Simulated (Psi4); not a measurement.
# Frequency calculation, with input and output: AlNH3

System: AlNH3, multiplicity 2, SMILES [NH2][AlH].
Method: B3LYP/cc-pVTZ, UKS (Psi4 1.11).

The geometry was optimised with B3LYP/cc-pVTZ (4 decimals).

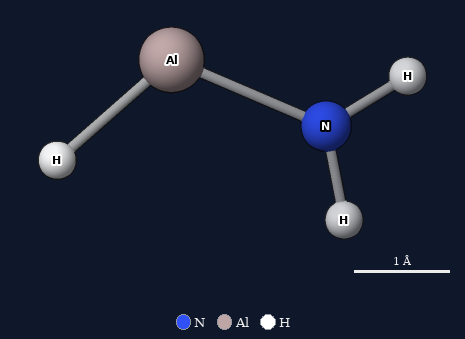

The input geometry (ball-and-stick view, seen on its broad side). Sticks mark near contacts.

Key numbers

```tsv
quantity	value
outcome	converged
total energy	−299.025756 hartree
basis functions	106
⟨S²⟩	0.752
dipole moment	1.18 D
hardware	1 thread of AMD EPYC (Zen 3), 24 GiB of memory available, shared host
wall time	5.5 min
peak memory	1.2 GiB
```

Input (run_ase.py)
```python
import numpy as np
from ase.calculators.psi4 import Psi4
from ase.io import read
from ase.vibrations import Vibrations

a = read('alh3n.sdf')
calc = Psi4(atoms=a, method='b3lyp', basis='cc-pVTZ', memory='1600MB', num_threads=1, charge=0, multiplicity=2, label='alh3n', reference='uks')
a.calc = calc

vib = Vibrations(a, delta=0.01)
vib.run()
vib.summary()
```

File alh3n.sdf
```

     RDKit          3D

  5  4  0  0  0  0  0  0  0  0999 V2000
   -0.1197   -0.6658    0.1753 N   0  0  0  0  0  0  0  0  0  0  0  0
    0.8386    0.8370    0.1207 Al  0  0  0  0  0  2  0  0  0  0  0  0
    0.1459   -1.5109    0.6563 H   0  0  0  0  0  0  0  0  0  0  0  0
   -1.0144   -0.7875   -0.2778 H   0  0  0  0  0  0  0  0  0  0  0  0
    0.1898    2.0390   -0.7155 H   0  0  0  0  0  0  0  0  0  0  0  0
  2  1  1  0
  3  1  1  0
  4  1  1  0
  5  2  1  0
M  RAD  1   2   2
M  END
$$$$
```

Run as:
```bash
python run_ase.py
```

Log
```
gradient() will perform analytic gradient computation.

   => Loading Basis Set <=

    Name: CC-PVTZ
    Role: ORBITAL
    Keyword: BASIS

         ---------------------------------------------------------
                                   SCF
                              UKS Reference
                        1 Threads,   1525 MiB Core
         ---------------------------------------------------------

  ==> Geometry <==

    Molecular point group: c1
    Full point group: C1

    Geometry (in Angstrom), charge = 0, multiplicity = 2:

       Center              X                  Y                   Z               Mass
    ------------   -----------------  -----------------  -----------------  -----------------
         N           -0.580218520446    -0.961174599620     0.053007665166    14.003074004430
         AL           0.378081479554     0.541625400380    -0.001592334834    26.981538530000
         H           -0.314618520446    -1.806274599620     0.534007665166     1.007825032230
         H           -1.474918520446    -1.082874599620    -0.400092334834     1.007825032230
         H           -0.270718520446     1.743625400380    -0.827792334834     1.007825032230

  Running in c1 symmetry.

  Rotational constants: A =      5.09340  B =      0.45326  C =      0.41622 [cm^-1]
  Rotational constants: A = 152696.30215  B =  13588.29755  C =  12477.91673 [MHz]
  Nuclear repulsion =   46.081034017343001

  Charge       = 0
  Multiplicity = 2
  Electrons    = 23
  Nalpha       = 12
  Nbeta        = 11

  ==> Algorithm <==

  SCF Algorithm Type is DF.
  DIIS enabled.
  MOM disabled.
  Fractional occupation disabled.
  Guess Type is SAD.
  Energy threshold   = 1.00e-08
  Density threshold  = 1.00e-08
  Integral threshold = 1.00e-12

  ==> Primary Basis <==

  Basis Set: CC-PVTZ
    Blend: CC-PVTZ
    Number of shells: 40
    Number of basis functions: 106
    Number of Cartesian functions: 119
    Spherical Harmonics?: true
    Max angular momentum: 3

  ==> DFT Potential <==

   => LibXC <=

    Version 7.1.2

   => Composite Functional: B3LYP <=

    B3LYP Hyb-GGA Exchange-Correlation Functional

    Deriv               =              1
    GGA                 =           TRUE
    Meta                =          FALSE

    Exchange Hybrid     =           TRUE
    MP2 Hybrid          =          FALSE

   => Exchange Functionals <=

    0.0800   Slater exchange
    0.7200         Becke 88

   => Exact (HF) Exchange <=

    0.2000               HF

   => Correlation Functionals <=

    0.1900   Vosko, Wilk & Nusair (VWN5_RPA)
    0.8100   Lee, Yang & Parr

   => LibXC Density Thresholds  <==

    XC_HYB_GGA_XC_B3LYP:  1.00E-15

   => Molecular Quadrature <=

    Radial Scheme          =       TREUTLER
    Pruning Scheme         =           NONE
    Nuclear Scheme         =       TREUTLER

    Blocking Scheme        =         OCTREE
    BS radius alpha        =              1
    Pruning alpha          =              1
    Radial Points          =             75
    Spherical Points       =            302
    Total Points           =         109423
    Total Blocks           =            874
    Max Points             =            256
    Max Functions          =            106
    Weights Tolerance      =       1.00E-15

   => Loading Basis Set <=

    Name: (CC-PVTZ AUX)
    Role: JKFIT
    Keyword: DF_BASIS_SCF

  ==> Integral Setup <==

  DFHelper Memory: AOs need 0.027 GiB; user supplied 0.823 GiB.
  SCF_SUBTYPE=INCORE selected. In-core MEM_DF algorithm will be used.
  Using in-core AOs.

  ==> MemDFJK: Density-Fitted J/K Matrices <==

    J tasked:                   Yes
    K tasked:                   Yes
    wK tasked:                   No
    Memory [MiB]:               842
    Algorithm:                 Core
    Schwarz Cutoff:           1E-12
    Mask sparsity (%):       0.5340
    Fitting Condition:        1E-10

   => Auxiliary Basis Set <=

  Basis Set: (CC-PVTZ AUX)
    Blend: CC-PVTZ-JKFIT
    Number of shells: 92
    Number of basis functions: 290
    Number of Cartesian functions: 346
    Spherical Harmonics?: true
    Max angular momentum: 4

  Cached 100.0% of DFT collocation blocks in 0.295 [GiB].

  Minimum eigenvalue in the overlap matrix is 1.6691455804E-03.
  Reciprocal condition number of the overlap matrix is 2.7633354625E-04.
    Using symmetric orthogonalization.

  ==> Pre-Iterations <==

  SCF Guess: Superposition of Atomic Densities via on-the-fly atomic UHF (no occupation information).

   -------------------------
    Irrep   Nso     Nmo
   -------------------------
     A        106     106
   -------------------------
    Total     106     106
   -------------------------

  ==> Iterations <==

                           Total Energy        Delta E     RMS |[F,P]|

   @DF-UKS iter SAD:  -298.45473187605342   -2.98455e+02   0.00000e+00
   @DF-UKS iter   1:  -298.65226806238599   -1.97536e-01   8.94107e-03 DIIS/ADIIS
   @DF-UKS iter   2:  -297.04073354960855    1.61153e+00   1.51026e-02 DIIS/ADIIS
   @DF-UKS iter   3:  -298.98556764653125   -1.94483e+00   2.06870e-03 DIIS/ADIIS
   @DF-UKS iter   4:  -299.02414076732674   -3.85731e-02   5.07276e-04 DIIS/ADIIS
   @DF-UKS iter   5:  -299.02565073251719   -1.50997e-03   1.12535e-04 DIIS/ADIIS
   @DF-UKS iter   6:  -299.02573606476795   -8.53323e-05   1.94027e-05 DIIS
   @DF-UKS iter   7:  -299.02574373177407   -7.66701e-06   7.04135e-06 DIIS
   @DF-UKS iter   8:  -299.02574464529579   -9.13522e-07   2.12312e-06 DIIS
   @DF-UKS iter   9:  -299.02574476600319   -1.20707e-07   8.32450e-07 DIIS
   @DF-UKS iter  10:  -299.02574478029470   -1.42915e-08   3.49869e-07 DIIS
   @DF-UKS iter  11:  -299.02574478187250   -1.57780e-09   7.62879e-08 DIIS
   @DF-UKS iter  12:  -299.02574478194703   -7.45217e-11   1.79641e-08 DIIS
   @DF-UKS iter  13:  -299.02574478195015   -3.12639e-12   4.49791e-09 DIIS
  Energy and wave function converged.

  ==> Post-Iterations <==

   Electrons on quadrature grid:
      Nalpha   =   11.9999967979 ; deviation = -3.202e-06
      Nbeta    =   10.9999975058 ; deviation = -2.494e-06
      Ntotal   =   22.9999943037 ; deviation = -5.696e-06

   @Spin Contamination Metric:   2.388232540E-03
   @S^2 Expected:                7.500000000E-01
   @S^2 Observed:                7.523882325E-01
   @S   Expected:                5.000000000E-01
   @S   Observed:                5.000000000E-01

    Orbital Energies [Eh]
    ---------------------

    Alpha Occupied:

       1A    -56.041676     2A    -14.288567     3A     -4.126528
       4A     -2.681841     5A     -2.679853     6A     -2.675525
       7A     -0.826117     8A     -0.477948     9A     -0.435862
      10A     -0.337678    11A     -0.264810    12A     -0.192880

    Alpha Virtual:

      13A     -0.040381    14A      0.013037    15A      0.066269
      16A      0.089642    17A      0.098854    18A      0.128856
      19A      0.148204    20A      0.164992    21A      0.182672
      22A      0.190308    23A      0.212801    24A      0.225098
      25A      0.273486    26A      0.376759    27A      0.401057
      28A      0.453492    29A      0.467613    30A      0.530782
      31A      0.531795    32A      0.582106    33A      0.597840
      34A      0.662328    35A      0.678763    36A      0.695401
      37A      0.704735    38A      0.714939    39A      0.743138
      40A      0.770897    41A      0.792406    42A      0.807645
      43A      0.824189    44A      0.877486    45A      0.953042
      46A      1.029425    47A      1.053118    48A      1.069794
      49A      1.133740    50A      1.165191    51A      1.192652
      52A      1.319220    53A      1.390772    54A      1.440571
      55A      1.472815    56A      1.545015    57A      1.651479
      58A      1.690387    59A      1.715315    60A      1.914095
      61A      1.995386    62A      2.112327    63A      2.378680
      64A      2.624689    65A      2.765134    66A      2.916398
      67A      2.917625    68A      3.090659    69A      3.146884
      70A      3.223894    71A      3.245639    72A      3.280001
      73A      3.291293    74A      3.394600    75A      3.411995
      76A      3.474120    77A      3.509541    78A      3.524457
      79A      3.625535    80A      3.690611    81A      3.720324
      82A      3.809839    83A      3.875763    84A      3.907900
      85A      3.944454    86A      3.959257    87A      4.024104
      88A      4.066998    89A      4.149256    90A      4.196522
      91A      4.322730    92A      4.338286    93A      4.475851
      94A      4.552911    95A      4.700249    96A      4.780448
      97A      4.977279    98A      5.372444    99A      5.546143
     100A      5.607558   101A      5.622027   102A      5.706058
     103A      5.866582   104A      6.037426   105A      6.862539
     106A     11.719719

    Beta Occupied:

       1A    -56.038985     2A    -14.287570     3A     -4.122731
       4A     -2.679405     5A     -2.673506     6A     -2.672775
       7A     -0.824218     8A     -0.476028     9A     -0.425632
      10A     -0.320802    11A     -0.264435

    Beta Virtual:

      12A     -0.087637    13A     -0.024025    14A      0.018709
      15A      0.078657    16A      0.094030    17A      0.103799
      18A      0.138709    19A      0.165474    20A      0.184969
      21A      0.201281    22A      0.204362    23A      0.224548
      24A      0.231644    25A      0.283806    26A      0.384728
      27A      0.409939    28A      0.463473    29A      0.472626
      30A      0.532071    31A      0.537489    32A      0.590337
      33A      0.606916    34A      0.664085    35A      0.688662
      36A      0.713058    37A      0.722688    38A      0.736419
      39A      0.767645    40A      0.795577    41A      0.807299
      42A      0.819907    43A      0.841796    44A      0.895926
      45A      0.961042    46A      1.036539    47A      1.055885
      48A      1.083318    49A      1.143932    50A      1.180341
      51A      1.201219    52A      1.324148    53A      1.399736
      54A      1.447592    55A      1.475477    56A      1.547651
      57A      1.656857    58A      1.694796    59A      1.724504
      60A      1.925369    61A      2.000737    62A      2.121778
      63A      2.381472    64A      2.635867    65A      2.768259
      66A      2.916684    67A      2.929226    68A      3.092146
      69A      3.148796    70A      3.225713    71A      3.248107
      72A      3.292070    73A      3.306374    74A      3.401496
      75A      3.426299    76A      3.487636    77A      3.511937
      78A      3.526338    79A      3.634954    80A      3.691762
      81A      3.729328    82A      3.819372    83A      3.881424
      84A      3.916291    85A      3.955220    86A      3.965111
      87A      4.035512    88A      4.069392    89A      4.152551
      90A      4.198480    91A      4.325509    92A      4.340777
      93A      4.494328    94A      4.554563    95A      4.702145
      96A      4.782072    97A      4.979921    98A      5.374458
      99A      5.547195   100A      5.609141   101A      5.623883
     102A      5.706573   103A      5.867983   104A      6.040171
     105A      6.864582   106A     11.720712

    Final Occupation by Irrep:
              A
    DOCC [    11 ]
    SOCC [     1 ]
    NA   [    12 ]
    NB   [    11 ]

  @DF-UKS Final Energy:  -299.02574478195015

   => Energetics <=

    Nuclear Repulsion Energy =             46.0810340173430006
    One-Electron Energy =                -504.9911194252820792
    Two-Electron Energy =                 181.4333599928892227
    DFT Exchange-Correlation Energy =     -21.5490193669003531
    Empirical Dispersion Energy =           0.0000000000000000
    VV10 Nonlocal Energy =                  0.0000000000000000
    Total Energy =                       -299.0257447819501522

  UHF NO Occupations:
  HONO-2 :   10  A 1.9997144
  HONO-1 :   11  A 1.9991487
  HONO-0 :   12  A 1.0000000
  LUNO+0 :   13  A 0.0008513
  LUNO+1 :   14  A 0.0002856
  LUNO+2 :   15  A 0.0000503
  LUNO+3 :   16  A 0.0000041

Computation Completed

Properties will be evaluated at   0.000000,   0.000000,   0.000000 [a0]

Properties computed using the SCF density matrix

 Multipole Moments:

 ------------------------------------------------------------------------------------
     Multipole            Electronic (a.u.)      Nuclear  (a.u.)        Total (a.u.)
 ------------------------------------------------------------------------------------

 L = 1.  Multiply by 2.5417464519 to convert [e a0] to [Debye]
 Dipole X            :          2.1593982           -2.2803816           -0.1209834
 Dipole Y            :          1.1402578           -1.5734158           -0.4331580
 Dipole Z            :          0.7496607           -0.6491657            0.1004950
 Magnitude           :                                                    0.4608276

 ------------------------------------------------------------------------------------

	total time  =          8 seconds =       0.13 minutes

         ------------------------------------------------------------
                                   SCF GRAD
         ------------------------------------------------------------

  ==> Geometry <==

    Molecular point group: c1
    Full point group: C1

    Geometry (in Angstrom), charge = 0, multiplicity = 2:

       Center              X                  Y                   Z               Mass
    ------------   -----------------  -----------------  -----------------  -----------------
         N           -0.580218520446    -0.961174599620     0.053007665166    14.003074004430
         AL           0.378081479554     0.541625400380    -0.001592334834    26.981538530000
         H           -0.314618520446    -1.806274599620     0.534007665166     1.007825032230
         H           -1.474918520446    -1.082874599620    -0.400092334834     1.007825032230
         H           -0.270718520446     1.743625400380    -0.827792334834     1.007825032230

  Nuclear repulsion =   46.081034017343001

  ==> Basis Set <==

  Basis Set: CC-PVTZ
    Blend: CC-PVTZ
    Number of shells: 40
    Number of basis functions: 106
    Number of Cartesian functions: 119
    Spherical Harmonics?: true
    Max angular momentum: 3

  ==> DFJKGrad: Density-Fitted SCF Gradients <==

    Gradient:                    1
    J tasked:                  Yes
    K tasked:                  Yes
    wK tasked:                  No
    Integrals threads:           1
    Memory [MiB]:             1144
    Schwarz Cutoff:          1E-12
    Fitting Condition:       1E-10

   => Auxiliary Basis Set <=

  Basis Set: (CC-PVTZ AUX)
    Blend: CC-PVTZ-JKFIT
    Number of shells: 92
    Number of basis functions: 290
    Number of Cartesian functions: 346
    Spherical Harmonics?: true
    Max angular momentum: 4

  ==> DFT Potential <==

   => LibXC <=

    Version 7.1.2

   => Composite Functional: B3LYP <=

    B3LYP Hyb-GGA Exchange-Correlation Functional

    Deriv               =              1
    GGA                 =           TRUE
    Meta                =          FALSE

    Exchange Hybrid     =           TRUE
    MP2 Hybrid          =          FALSE

   => Exchange Functionals <=

    0.0800   Slater exchange
    0.7200         Becke 88

   => Exact (HF) Exchange <=

    0.2000               HF

   => Correlation Functionals <=

    0.1900   Vosko, Wilk & Nusair (VWN5_RPA)
    0.8100   Lee, Yang & Parr

   => LibXC Density Thresholds  <==

    XC_HYB_GGA_XC_B3LYP:  1.00E-15

   => Molecular Quadrature <=

    Radial Scheme          =       TREUTLER
    Pruning Scheme         =           NONE
    Nuclear Scheme         =       TREUTLER

    Blocking Scheme        =         OCTREE
    BS radius alpha        =              1
    Pruning alpha          =              1
    Radial Points          =             75
    Spherical Points       =            302
    Total Points           =         109423
    Total Blocks           =            874
    Max Points             =            256
    Max Functions          =            106
    Weights Tolerance      =       1.00E-15

  -Total Gradient:
     Atom            X                  Y                   Z
    ------   -----------------  -----------------  -----------------
       1       -0.000113275410     0.000018590400    -0.000075593705
       2       -0.000671859251     0.001014264043    -0.000839049645
       3        0.000544603441    -0.000073280690     0.000394746838
       4       -0.000326019483     0.000457350278    -0.000402577585
       5        0.000573514561    -0.001386058817     0.000913756344

	total time  =          2 seconds =       0.03 minutes
```

Standard output
```
---------------------
  #    meV     cm^-1
---------------------
  0    3.3i     26.4i
  1    2.2i     17.4i
  2    0.0i      0.4i
  3    0.0i      0.2i
  4    0.1       0.5
  5    5.1      41.0
  6   48.6     392.0
  7   60.0     483.8
  8   60.1     484.4
  9   90.2     727.6
 10   98.3     793.1
 11  193.9    1563.6
 12  225.6    1819.3
 13  439.6    3545.9
 14  451.7    3643.6
---------------------
Zero-point energy: 0.837 eV
```
